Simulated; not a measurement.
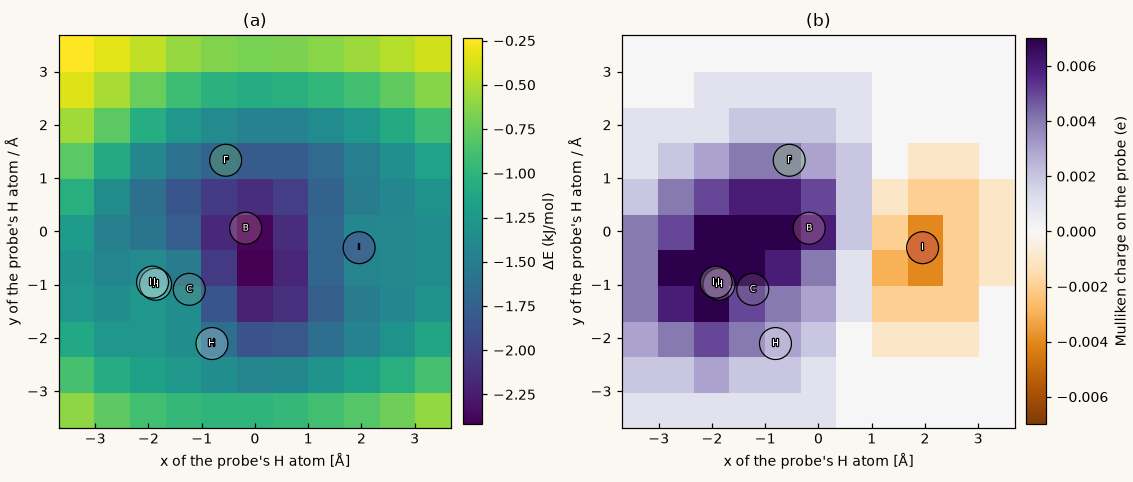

CH₃BFI (SMILES CB(F)I) with the probe H. The probe is moved over a plane parallel to the molecule's main plane, 3.41 Å above it. Coordinates scanned: (1) x of the probe's H atom; (2) y of the probe's H atom. Nothing is relaxed (molecule and probe rigid). The grid has 11 × 11 points. Points are written as (first, second). All energies are given in kJ/mol relative to molecule and probe far apart, each relaxed in its own basis (no counterpoise correction). These are results of UKS PBE-D4/def2-SVP, not measurements.

Panel (a) is the energy and panel (b) the computed Mulliken charge on the probe on the same grid.

Drawn: one coloured cell a grid point, labelled circles for the molecule's atoms, projected on the plane.

How does the Mulliken charge on the probe vary over the map, and what is it at the lowest grid point?

Leaving out the highest fifth of the energies, it runs from 0.00 e at (2.01 Å, −0.67 Å) [nearest 1 I at 3.43 Å] to 0.01 e at (−2.68 Å, −0.67 Å) [nearest 1 H at 2.65 Å]. At the lowest grid point, (0.00 Å, −0.67 Å) [nearest 1 H at 3.14 Å], it is 0.00 e.

Run time: the run behind this (8 atoms in its input) took 11 min on one thread of Arm Neoverse V2. The command was `dft run input.yaml --threads 1 --pin off --max-ram 2560MiB --backend cpu --events-out ev --progress --plain --runs-dir out`. The host was shared, and the program was a development build.
